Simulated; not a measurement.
**Geometry relaxation, with input and output: LuPO$_{4}$ (part 1 of 3)**

System: LuPO$_{4}$ (P1, 6 atoms in the cell).
Method: DFT, PBEsol, plane waves, PAW, no spin polarisation.

The structure was built on a prototype by a generator; it need not be a known phase. Figures and captions count atoms from 1; the log counts them from 0 in places.

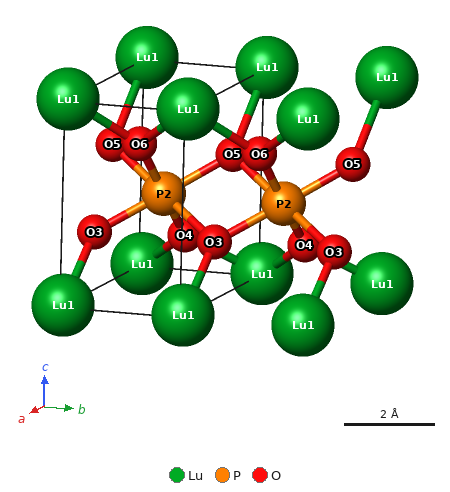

**Figure 1.** The structure as given in the input (ball-and-stick view of the cell of the calculation, repeated 1 × 2 × 1, seen slightly off an axis; atoms are numbered from 1 in the order of the input). An atom can appear more than once, as a periodic image.

Input file:
```yaml
crystal:
  lattice:
    - [4.6522282094, -0.0205847081, 0.4188254995]
    - [-0.0130105511, 2.8875573001, 0.0018327661]
    - [-0.7130896942, 0.0060452117, 4.616395483]
  atoms:
    - { symbol: Lu, position: [-0.0169398972, 0.0150839483, 0.008730589] }
    - { symbol: P, position: [0.4773787154, 0.5021359634, 0.4714798981] }
    - { symbol: O, position: [0.6560768607, 0.0496468845, 0.2997854469] }
    - { symbol: O, position: [0.2390556252, 0.5317619326, 0.2245800266] }
    - { symbol: O, position: [0.3417138104, -0.01765474, 0.6575302549] }
    - { symbol: O, position: [0.7016653679, 0.437832574, 0.7554795268] }
kpoints:
  mp_grid: { grid: [4, 6, 4] }
hamiltonian:
  xc: pbesol
scf:
  occupations: { method: fermi_dirac, width: 0.05 }
relax:
  f_tol: 0.01
  cell: {}
  max_steps: 120
```

Launched with:
```bash
dft run input.yaml --threads 2 --pin off --max-ram 2211MiB --backend cpu --events-out ev --progress --plain --runs-dir out
```

Output:
```
Engine: dft, x86_64-unknown-linux-gnu
Pseudopotentials: kind: paw
Pseudopotential: Lu, paw, valence charge 25, recommended cutoff 420 eV (normal), Lu.paw
Pseudopotential: P, paw, valence charge 5, recommended cutoff 420 eV (normal), P.paw
Pseudopotential: O, paw, valence charge 6, recommended cutoff 420 eV (normal), O.paw
Functional definition: PBEsol
  exchange = pbesol_x
  correlation = pbesol_c
Crystal: 6 atoms, lattice volume = 62.876 Å³
Basis set: ecut = 420 eV, 1235 PW (Γ), exchange–correlation on 64×40×64 points (8 copies of the dense FFT grid, shifted against one another)
Bands: 33, of which v1, the nominal top of the filled ones, is band 27 counted from 1 (26 counted from 0)
Symmetry: 1 space group operations
Space group: P1 (ITA 1), of the structure as read, at distance tolerance 4.0e-5 Å
k-points: 52 of 96 (time reversal used)
Non-local potential: Lu, projectors of the file, l = 0: 3, l = 1: 2, l = 2: 2, l = 3: 3
Non-local potential: P, projectors of the file, l = 0: 2, l = 1: 2, l = 2: 2
Non-local potential: O, projectors of the file, l = 0: 2, l = 1: 2, l = 2: 1
PAW form: soft (Blöchl's): semilocal exchange-correlation on the pseudo side does not see the compensation charge
PAW frozen core: Lu, regenerated for the run's functional, and the local potential with it (the file was generated under x = pbe(κ = 0.804, μ = 0.2195149727645171), c = pbe(β = 0.06672455060314922))
PAW frozen core: P, regenerated for the run's functional, and the local potential with it (the file was generated under x = pbe(κ = 0.804, μ = 0.2195149727645171), c = pbe(β = 0.06672455060314922))
PAW frozen core: O, regenerated for the run's functional, and the local potential with it (the file was generated under x = pbe(κ = 0.804, μ = 0.2195149727645171), c = pbe(β = 0.06672455060314922))
PAW one-centre angular grid: Lu, 590 points (default); XC on 64 Gauss nodes
PAW one-centre angular grid: P, 110 points (default); XC on 64 Gauss nodes
PAW one-centre angular grid: O, 110 points (default); XC on 64 Gauss nodes
Initial density: superposition of atomic densities (neutral atoms: chi_scale 0, normalization atom), corrected by the library's trained network
Initial wavefunctions: pseudopotential atomic-orbital guess
Functional: x = pbesol(κ = 0.804, μ = 0.12345679012345678), c = pbesol(β = 0.046)
SCF iter   1: F=—  HF=-17598.309420 eV  |F-HF|=—  |Δ(HF+E_count)|=         —  Δρ=1.68e-2  dr2=1.36e-1  ethr=1.77e-3  ⟨swp⟩=7.6  Hψ=9814  notcnv=0  defer=5
preconditioner: auto → Resta (q_TF=auto, 2.660 Å⁻¹)  ε∞=6.2  [insulator: Δε(μ)=0.980 eV  Ē_g=14.748 eV  σ=0.050 eV  W_gap=1.00  n_scr=18 (ndim 8)  ℏωp=33.8 eV  f_vac=0.048  D(μ)=0.00/eV (n_scr^D=0)  ε∞_Penn≈6.2]
SCF iter   2: F=—  HF=-17598.277125 eV  |F-HF|=—  |Δ(HF+E_count)|=   3.23e-2  Δρ=3.93e-3  dr2=6.38e-3  ethr=2.53e-4  ⟨swp⟩=3.0  Hψ=3656  notcnv=0  defer=71
SCF iter   3: F=—  HF=-17598.276248 eV  |F-HF|=—  |Δ(HF+E_count)|=   8.77e-4  Δρ=2.05e-3  dr2=2.34e-3  ethr=1.18e-5  ⟨swp⟩=2.1  Hψ=2974  notcnv=0  defer=71
SCF iter   4: F=—  HF=-17598.276011 eV  |F-HF|=—  |Δ(HF+E_count)|=   2.37e-4  Δρ=8.67e-4  dr2=4.11e-4  ethr=4.33e-6  ⟨swp⟩=2.3  Hψ=2792  notcnv=0  defer=71
SCF iter   5: F=—  HF=-17598.275947 eV  |F-HF|=—  |Δ(HF+E_count)|=   6.39e-5  Δρ=2.56e-4  dr2=5.00e-5  ethr=7.60e-7  ⟨swp⟩=2.2  Hψ=3039  notcnv=0  defer=71
SCF iter   6: F=—  HF=-17598.275939 eV  |F-HF|=—  |Δ(HF+E_count)|=   8.39e-6  Δρ=2.11e-4  dr2=2.40e-5  ethr=9.27e-8  ⟨swp⟩=2.9  Hψ=3637  notcnv=0  defer=71
SCF iter   7: F=—  HF=-17598.275910 eV  |F-HF|=—  |Δ(HF+E_count)|=   2.90e-5  Δρ=6.84e-5  dr2=3.15e-6  ethr=4.44e-8  ⟨swp⟩=2.5  Hψ=2859  notcnv=0  defer=71
SCF iter   8: F=—  HF=-17598.275911 eV  |F-HF|=—  |Δ(HF+E_count)|=   9.44e-7  Δρ=2.68e-5  dr2=3.70e-7  ethr=5.84e-9  ⟨swp⟩=2.0  Hψ=2887  notcnv=0  defer=71
SCF iter   9: F=-17598.275911 eV  HF=-17598.275911 eV  |F-HF|=9.64e-10  |Δ(HF+E_count)|=   1.13e-7  Δρ=1.12e-5  dr2=8.19e-8  ethr=1.85e-10  ⟨swp⟩=6.0  Hψ=8893  notcnv=0
SCF 1 converged in 9 iterations: F = -17598.275911 eV  dr2 = 8.19e-8
  greatest PAW one-centre occupation: 0.998 electrons in one spin orbital (limit 2), on the Lu atom at site 0 (counted from 0), in its partial waves of l = 0
relax step   1: F+E_penalty+E_count = -17598.27591106 eV  Δ(F+E_penalty+E_count) = +0.000e0 eV  max|allowed force component| = 3.921e0 eV/Å  Δτ_max = 0.0000 Å  P = +4.999 GPa  Ω = 62.876 Å³  (9 SCF iters, dr2 threshold 1.00e-7 eV, accepted)
Crystal: 6 atoms, lattice volume = 61.870 Å³
Basis set: ecut = 420 eV, 1209 PW (Γ), exchange–correlation on 64×40×64 points (8 copies of the dense FFT grid, shifted against one another)
Initial density: handed on by an earlier stage of this run
Initial wavefunctions: those handed on with the density
iter 1 solved again at ethr=6.72e-4 eV; its pass at ethr=3.10e-3 eV (dr2=3.63e-1 eV) is discarded
SCF iter   1: F=—  HF=-17599.259235 eV  |F-HF|=—  |Δ(HF+E_count)|=         —  Δρ=3.11e-2  dr2=3.61e-1  ethr=6.72e-4  ⟨swp⟩=2.3  Hψ=15193  notcnv=0
preconditioner: auto → Resta (q_TF=auto, 2.667 Å⁻¹)  ε∞=6.2  [insulator: Δε(μ)=1.107 eV  Ē_g=14.984 eV  σ=0.050 eV  W_gap=1.00  n_scr=18 (ndim 8)  ℏωp=34.0 eV  f_vac=0.030  D(μ)=0.00/eV (n_scr^D=0)  ε∞_Penn≈6.2]
SCF iter   2: F=—  HF=-17599.173062 eV  |F-HF|=—  |Δ(HF+E_count)|=   8.62e-2  Δρ=1.40e-2  dr2=6.00e-2  ethr=6.69e-4  ⟨swp⟩=4.3  Hψ=3789  notcnv=0
SCF iter   3: F=—  HF=-17599.160031 eV  |F-HF|=—  |Δ(HF+E_count)|=   1.30e-2  Δρ=5.40e-3  dr2=7.46e-3  ethr=1.11e-4  ⟨swp⟩=4.8  Hψ=4936  notcnv=0
SCF iter   4: F=—  HF=-17599.160453 eV  |F-HF|=—  |Δ(HF+E_count)|=   4.22e-4  Δρ=2.44e-3  dr2=2.26e-3  ethr=1.38e-5  ⟨swp⟩=3.6  Hψ=4736  notcnv=0  defer=53
SCF iter   5: F=—  HF=-17599.160668 eV  |F-HF|=—  |Δ(HF+E_count)|=   2.15e-4  Δρ=1.32e-3  dr2=7.50e-4  ethr=4.18e-6  ⟨swp⟩=3.0  Hψ=4516  notcnv=0  defer=54
SCF iter   6: F=—  HF=-17599.159779 eV  |F-HF|=—  |Δ(HF+E_count)|=   8.88e-4  Δρ=2.93e-4  dr2=4.85e-5  ethr=1.39e-6  ⟨swp⟩=3.0  Hψ=4160  notcnv=0  defer=54
SCF iter   7: F=—  HF=-17599.159776 eV  |F-HF|=—  |Δ(HF+E_count)|=   3.72e-6  Δρ=1.72e-4  dr2=1.35e-5  ethr=8.98e-8  ⟨swp⟩=3.1  Hψ=4697  notcnv=0  defer=53
SCF iter   8: F=—  HF=-17599.159774 eV  |F-HF|=—  |Δ(HF+E_count)|=   1.51e-6  Δρ=8.09e-5  dr2=2.85e-6  ethr=2.49e-8  ⟨swp⟩=2.3  Hψ=3313  notcnv=0  defer=53
SCF iter   9: F=—  HF=-17599.159773 eV  |F-HF|=—  |Δ(HF+E_count)|=   6.17e-7  Δρ=2.79e-5  dr2=3.65e-7  ethr=1.11e-9  ⟨swp⟩=5.4  Hψ=11682  notcnv=0
SCF iter  10: F=-17599.159773 eV  HF=-17599.159774 eV  |F-HF|=8.11e-9  |Δ(HF+E_count)|=   2.27e-8  Δρ=6.21e-6  dr2=2.15e-8  ethr=6.76e-10  ⟨swp⟩=7.0  Hψ=10152  notcnv=0
SCF 2 converged in 10 iterations: F = -17599.159773 eV  dr2 = 2.15e-8
relax step   2: F+E_penalty+E_count = -17599.15977349 eV  Δ(F+E_penalty+E_count) = -8.839e-1 eV  max|allowed force component| = 1.429e0 eV/Å  Δτ_max = 0.1601 Å  P = +3.267 GPa  Ω = 61.870 Å³  energy of the carried Pulay correction = +5.358e-3 eV  (10 SCF iters, dr2 threshold 6.00e-7 eV, accepted)
[... from here on the SCF iterations and repeated set-up lines of each step are left out, up to the last step ...]
SCF 3 converged in 9 iterations: F = -17599.260738 eV  dr2 = 9.72e-8
relax step   3: F+E_penalty+E_count = -17599.26073781 eV  Δ(F+E_penalty+E_count) = -1.010e-1 eV  max|allowed force component| = 8.457e-1 eV/Å  Δτ_max = 0.0918 Å  P = -0.807 GPa  Ω = 62.853 Å³  energy of the carried Pulay correction = +1.230e-4 eV  (9 SCF iters, dr2 threshold 6.00e-7 eV, accepted)
SCF 4 converged in 8 iterations: F = -17599.289270 eV  dr2 = 2.27e-7
relax step   4: F+E_penalty+E_count = -17599.28927036 eV  Δ(F+E_penalty+E_count) = -2.853e-2 eV  max|allowed force component| = 5.074e-1 eV/Å  Δτ_max = 0.0182 Å  P = +0.597 GPa  Ω = 62.291 Å³  energy of the carried Pulay correction = +3.105e-3 eV  (8 SCF iters, dr2 threshold 6.00e-7 eV, accepted)
SCF 5 converged in 7 iterations: F = -17599.319740 eV  dr2 = 4.55e-7
relax step   5: F+E_penalty+E_count = -17599.31973956 eV  Δ(F+E_penalty+E_count) = -3.047e-2 eV  max|allowed force component| = 6.405e-1 eV/Å  Δτ_max = 0.0802 Å  P = +0.281 GPa  Ω = 62.557 Å³  energy of the carried Pulay correction = +1.690e-3 eV  (7 SCF iters, dr2 threshold 6.00e-7 eV, accepted)
SCF 6 converged in 9 iterations: F = -17599.479745 eV  dr2 = 2.21e-7
relax step   6: F+E_penalty+E_count = -17599.47974472 eV  Δ(F+E_penalty+E_count) = -1.600e-1 eV  max|allowed force component| = 1.529e0 eV/Å  Δτ_max = 0.1196 Å  P = +0.641 GPa  Ω = 63.399 Å³  energy of the carried Pulay correction = -2.753e-3 eV  (9 SCF iters, dr2 threshold 6.00e-7 eV, accepted)
SCF 7 converged in 8 iterations: F = -17599.577146 eV  dr2 = 3.90e-7
relax step   7: F+E_penalty+E_count = -17599.57714594 eV  Δ(F+E_penalty+E_count) = -9.740e-2 eV  max|allowed force component| = 2.234e0 eV/Å  Δτ_max = 0.0257 Å  P = -0.531 GPa  Ω = 64.134 Å³  energy of the carried Pulay correction = -6.585e-3 eV  (8 SCF iters, dr2 threshold 6.00e-7 eV, accepted)
SCF 8 converged in 9 iterations: F = -17600.027973 eV  dr2 = 1.34e-7
relax step   8: F+E_penalty+E_count = -17600.02797279 eV  Δ(F+E_penalty+E_count) = -4.508e-1 eV  max|allowed force component| = 3.465e0 eV/Å  Δτ_max = 0.0902 Å  P = +2.325 GPa  Ω = 64.978 Å³  energy of the carried Pulay correction = -1.093e-2 eV  (9 SCF iters, dr2 threshold 6.00e-7 eV, accepted)
SCF 9 converged in 9 iterations: F = -17600.607166 eV  dr2 = 1.01e-7
relax step   9: F+E_penalty+E_count = -17600.60716579 eV  Δ(F+E_penalty+E_count) = -5.792e-1 eV  max|allowed force component| = 2.803e0 eV/Å  Δτ_max = 0.0909 Å  P = +2.998 GPa  Ω = 66.117 Å³  energy of the carried Pulay correction = -1.670e-2 eV  (9 SCF iters, dr2 threshold 6.00e-7 eV, accepted)
SCF 10 converged in 9 iterations: F = -17601.168629 eV  dr2 = 2.70e-7
relax step  10: F+E_penalty+E_count = -17601.16862861 eV  Δ(F+E_penalty+E_count) = -5.615e-1 eV  max|allowed force component| = 7.637e-1 eV/Å  Δτ_max = 0.1190 Å  P = -0.311 GPa  Ω = 67.419 Å³  energy of the carried Pulay correction = -2.317e-2 eV  (9 SCF iters, dr2 threshold 6.00e-7 eV, accepted)
SCF 11 converged in 9 iterations: F = -17601.285409 eV  dr2 = 2.39e-7
relax step  11: F+E_penalty+E_count = -17601.28540865 eV  Δ(F+E_penalty+E_count) = -1.168e-1 eV  max|allowed force component| = 5.766e-1 eV/Å  Δτ_max = 0.0612 Å  P = +0.289 GPa  Ω = 66.982 Å³  energy of the carried Pulay correction = -2.102e-2 eV  (9 SCF iters, dr2 threshold 6.00e-7 eV, accepted)
SCF 12 converged in 8 iterations: F = -17601.315403 eV  dr2 = 1.72e-7
relax step  12: F+E_penalty+E_count = -17601.31540320 eV  Δ(F+E_penalty+E_count) = -2.999e-2 eV  max|allowed force component| = 1.367e-1 eV/Å  Δτ_max = 0.0449 Å  P = -0.191 GPa  Ω = 66.976 Å³  energy of the carried Pulay correction = -2.099e-2 eV  (8 SCF iters, dr2 threshold 6.00e-7 eV, accepted)
SCF 13 converged in 7 iterations: F = -17601.317496 eV  dr2 = 4.17e-7
relax step  13: F+E_penalty+E_count = -17601.31749591 eV  Δ(F+E_penalty+E_count) = -2.093e-3 eV  max|allowed force component| = 1.035e-1 eV/Å  Δτ_max = 0.0123 Å  P = +0.378 GPa  Ω = 66.672 Å³  energy of the carried Pulay correction = -1.947e-2 eV  (7 SCF iters, dr2 threshold 6.00e-7 eV, accepted)
SCF 14 converged in 6 iterations: F = -17601.317672 eV  dr2 = 2.62e-7
relax step  14: F+E_penalty+E_count = -17601.31767151 eV  Δ(F+E_penalty+E_count) = -1.756e-4 eV  max|allowed force component| = 5.464e-3 eV/Å  Δτ_max = 0.0075 Å  P = +0.009 GPa  Ω = 66.861 Å³  energy of the carried Pulay correction = -2.042e-2 eV  (6 SCF iters, dr2 threshold 6.00e-7 eV, accepted)
SCF 15 converged in 10 iterations: F = -17601.660026 eV  dr2 = 8.72e-12
relax step  15: F+E_penalty+E_count = -17601.66002603 eV  Δ(F+E_penalty+E_count) = -3.424e-1 eV  max|allowed force component| = 2.621e-2 eV/Å  Δτ_max = 0.0000 Å  P = +5.031 GPa  Ω = 66.861 Å³  stress off target by 1.26e1 GPa  SCF on the basis re-selected at this cell (its energy is not comparable with the rows above)  (10 SCF iters)
SCF 16 converged in 8 iterations: F = -17601.794784 eV  dr2 = 3.22e-7
relax step  16: F+E_penalty+E_count = -17601.79478360 eV  Δ(F+E_penalty+E_count) = -1.348e-1 eV  max|allowed force component| = 4.557e-1 eV/Å  Δτ_max = 0.0229 Å  P = +0.147 GPa  Ω = 68.944 Å³  energy of the carried Pulay correction = -1.071e-2 eV  (8 SCF iters, dr2 threshold 6.00e-7 eV, accepted)
SCF 17 converged in 8 iterations: F = -17601.850781 eV  dr2 = 1.61e-7
relax step  17: F+E_penalty+E_count = -17601.85078076 eV  Δ(F+E_penalty+E_count) = -5.600e-2 eV  max|allowed force component| = 7.083e-1 eV/Å  Δτ_max = 0.0193 Å  P = -0.060 GPa  Ω = 68.930 Å³  energy of the carried Pulay correction = -1.134e-2 eV  (8 SCF iters, dr2 threshold 6.00e-7 eV, accepted)
SCF 18 converged in 8 iterations: F = -17601.860581 eV  dr2 = 6.97e-8
relax step  18: F+E_penalty+E_count = -17601.86058121 eV  Δ(F+E_penalty+E_count) = -9.800e-3 eV  max|allowed force component| = 2.228e-1 eV/Å  Δτ_max = 0.0180 Å  P = -0.072 GPa  Ω = 68.825 Å³  energy of the carried Pulay correction = -1.090e-2 eV  (8 SCF iters, dr2 threshold 6.00e-7 eV, accepted)
SCF 19 converged in 5 iterations: F = -17601.861151 eV  dr2 = 4.81e-7
relax step  19: F+E_penalty+E_count = -17601.86115116 eV  Δ(F+E_penalty+E_count) = -5.700e-4 eV  max|allowed force component| = 1.640e-2 eV/Å  Δτ_max = 0.0036 Å  P = -0.009 GPa  Ω = 68.849 Å³  energy of the carried Pulay correction = -1.101e-2 eV  (5 SCF iters, dr2 threshold 6.00e-7 eV, accepted)
SCF 20 converged in 8 iterations: F = -17601.861222 eV  dr2 = 2.24e-9
relax step  20: F+E_penalty+E_count = -17601.86122187 eV  Δ(F+E_penalty+E_count) = -7.072e-5 eV  max|allowed force component| = 1.471e-2 eV/Å  Δτ_max = 0.0055 Å  P = -0.013 GPa  Ω = 68.850 Å³  energy of the carried Pulay correction = -1.101e-2 eV  (8 SCF iters, dr2 threshold 1.68e-8 eV, accepted)
SCF 21 converged in 11 iterations: F = -17601.863760 eV  dr2 = 5.90e-9
relax step  21: F+E_penalty+E_count = -17601.86376018 eV  Δ(F+E_penalty+E_count) = -2.538e-3 eV  max|allowed force component| = 2.440e-1 eV/Å  Δτ_max = 0.1961 Å  P = +0.057 GPa  Ω = 68.828 Å³  energy of the carried Pulay correction = -1.093e-2 eV  (11 SCF iters, dr2 threshold 1.35e-8 eV, accepted)
SCF 22 converged in 9 iterations: F = -17601.863585 eV  dr2 = 3.45e-7
relax step  22: F+E_penalty+E_count = -17601.86358467 eV  Δ(F+E_penalty+E_count) = +1.755e-4 eV  max|allowed force component| = 4.984e-2 eV/Å  Δτ_max = 0.1120 Å  P = +0.026 GPa  Ω = 68.836 Å³  energy of the carried Pulay correction = -1.097e-2 eV  (9 SCF iters, dr2 threshold 6.00e-7 eV, rejected (line search))
SCF 23 converged in 14 iterations: F = -17601.869500 eV  dr2 = 1.47e-11
relax step  23: F+E_penalty+E_count = -17601.86949987 eV  Δ(F+E_penalty+E_count) = -5.740e-3 eV  max|allowed force component| = 1.149e-1 eV/Å  Δτ_max = 0.0354 Å  P = -0.065 GPa  Ω = 68.915 Å³  energy of the carried Pulay correction = -1.140e-2 eV  (14 SCF iters, accepted)
SCF 24 converged in 8 iterations: F = -17601.873650 eV  dr2 = 3.10e-7
relax step  24: F+E_penalty+E_count = -17601.87365004 eV  Δ(F+E_penalty+E_count) = -4.150e-3 eV  max|allowed force component| = 2.135e-2 eV/Å  Δτ_max = 0.0546 Å  P = -0.101 GPa  Ω = 69.051 Å³  energy of the carried Pulay correction = -1.207e-2 eV  (8 SCF iters, dr2 threshold 6.00e-7 eV, accepted)
SCF 25 converged in 9 iterations: F = -17601.873993 eV  dr2 = 2.22e-8
relax step  25: F+E_penalty+E_count = -17601.87399259 eV  Δ(F+E_penalty+E_count) = -3.426e-4 eV  max|allowed force component| = 4.769e-2 eV/Å  Δτ_max = 0.0237 Å  P = -0.073 GPa  Ω = 69.115 Å³  energy of the carried Pulay correction = -1.236e-2 eV  (9 SCF iters, dr2 threshold 8.79e-8 eV, accepted)
SCF 26 converged in 10 iterations: F = -17601.869907 eV  dr2 = 4.43e-8
relax step  26: F+E_penalty+E_count = -17601.86990660 eV  Δ(F+E_penalty+E_count) = +4.086e-3 eV  max|allowed force component| = 1.373e-1 eV/Å  Δτ_max = 0.0868 Å  P = +0.271 GPa  Ω = 69.172 Å³  energy of the carried Pulay correction = -1.263e-2 eV  (10 SCF iters, dr2 threshold 2.38e-7 eV, rejected (line search))
SCF 27 converged in 13 iterations: F = -17601.874472 eV  dr2 = 3.38e-12
relax step  27: F+E_penalty+E_count = -17601.87447156 eV  Δ(F+E_penalty+E_count) = -4.790e-4 eV  max|allowed force component| = 6.839e-3 eV/Å  Δτ_max = 0.0328 Å  P = -0.018 GPa  Ω = 69.190 Å³  energy of the carried Pulay correction = -1.270e-2 eV  (13 SCF iters, accepted)
SCF 28 converged in 11 iterations: F = -17601.873608 eV  dr2 = 3.97e-10
relax step  28: F+E_penalty+E_count = -17601.87360782 eV  Δ(F+E_penalty+E_count) = +8.637e-4 eV  max|allowed force component| = 3.296e-2 eV/Å  Δτ_max = 0.0423 Å  P = -0.061 GPa  Ω = 69.324 Å³  energy of the carried Pulay correction = -1.330e-2 eV  (11 SCF iters, dr2 threshold 6.25e-9 eV, rejected (line search))
SCF 29 converged in 13 iterations: F = -17601.874494 eV  dr2 = 2.73e-12
relax step  29: F+E_penalty+E_count = -17601.87449422 eV  Δ(F+E_penalty+E_count) = -2.266e-5 eV  max|allowed force component| = 1.325e-3 eV/Å  Δτ_max = 0.0132 Å  P = +0.004 GPa  Ω = 69.216 Å³  energy of the carried Pulay correction = -1.282e-2 eV  (13 SCF iters, accepted)
SCF 30 converged in 11 iterations: F = -17601.874132 eV  dr2 = 1.12e-11
relax step  30: F+E_penalty+E_count = -17601.87413201 eV  Δ(F+E_penalty+E_count) = +3.622e-4 eV  max|allowed force component| = 1.408e-2 eV/Å  Δτ_max = 0.0089 Å  P = -0.094 GPa  Ω = 69.290 Å³  energy of the carried Pulay correction = -1.316e-2 eV  (11 SCF iters, rejected (line search))
SCF 31 converged in 11 iterations: F = -17601.874591 eV  dr2 = 5.39e-12
relax step  31: F+E_penalty+E_count = -17601.87459077 eV  Δ(F+E_penalty+E_count) = -9.655e-5 eV  max|allowed force component| = 7.501e-3 eV/Å  Δτ_max = 0.0055 Å  P = +0.071 GPa  Ω = 69.198 Å³  energy of the carried Pulay correction = -1.272e-2 eV  (11 SCF iters, accepted)
SCF 32 converged in 6 iterations: F = -17601.874436 eV  dr2 = 1.66e-9
relax step  32: F+E_penalty+E_count = -17601.87443644 eV  Δ(F+E_penalty+E_count) = +1.543e-4 eV  max|allowed force component| = 1.619e-4 eV/Å  Δτ_max = 0.0004 Å  P = +0.001 GPa  Ω = 69.233 Å³  energy of the carried Pulay correction = -1.289e-2 eV  (6 SCF iters, dr2 threshold 1.78e-8 eV, accepted)
SCF 33 converged in 9 iterations: F = -17601.971542 eV  dr2 = 2.36e-11
relax step  33: F+E_penalty+E_count = -17601.97154161 eV  Δ(F+E_penalty+E_count) = -9.711e-2 eV  max|allowed force component| = 2.267e-2 eV/Å  Δτ_max = 0.0000 Å  P = +1.605 GPa  Ω = 69.233 Å³  stress off target by 4.41e0 GPa  SCF on the basis re-selected at this cell (its energy is not comparable with the rows above)  (9 SCF iters)
SCF 34 converged in 8 iterations: F = -17601.982885 eV  dr2 = 3.53e-8
relax step  34: F+E_penalty+E_count = -17601.98288490 eV  Δ(F+E_penalty+E_count) = -1.134e-2 eV  max|allowed force component| = 2.293e-2 eV/Å  Δτ_max = 0.0246 Å  P = +1.575 GPa  Ω = 69.359 Å³  energy of the carried Pulay correction = -6.347e-4 eV  (8 SCF iters, dr2 threshold 6.00e-7 eV, accepted)
SCF 35 converged in 7 iterations: F = -17601.996340 eV  dr2 = 3.53e-7
relax step  35: F+E_penalty+E_count = -17601.99634048 eV  Δ(F+E_penalty+E_count) = -1.346e-2 eV  max|allowed force component| = 9.556e-2 eV/Å  Δτ_max = 0.0106 Å  P = +0.545 GPa  Ω = 69.794 Å³  energy of the carried Pulay correction = -2.887e-3 eV  (7 SCF iters, dr2 threshold 6.00e-7 eV, accepted)
SCF 36 converged in 8 iterations: F = -17602.015133 eV  dr2 = 2.02e-7
relax step  36: F+E_penalty+E_count = -17602.01513271 eV  Δ(F+E_penalty+E_count) = -1.879e-2 eV  max|allowed force component| = 1.023e-1 eV/Å  Δτ_max = 0.0440 Å  P = +0.412 GPa  Ω = 70.143 Å³  energy of the carried Pulay correction = -4.749e-3 eV  (8 SCF iters, dr2 threshold 6.00e-7 eV, accepted)
SCF 37 converged in 8 iterations: F = -17602.030624 eV  dr2 = 3.25e-7
```

Run time: the PBEsol relaxation behind this (6 atoms in its input) took 4.8 min of wall time on 2 threads of Intel Xeon Platinum 8259CL (Skylake/Cascade Lake), with a peak memory of 0.47 GiB. The host was shared, so the time is rough. The program was a development build.
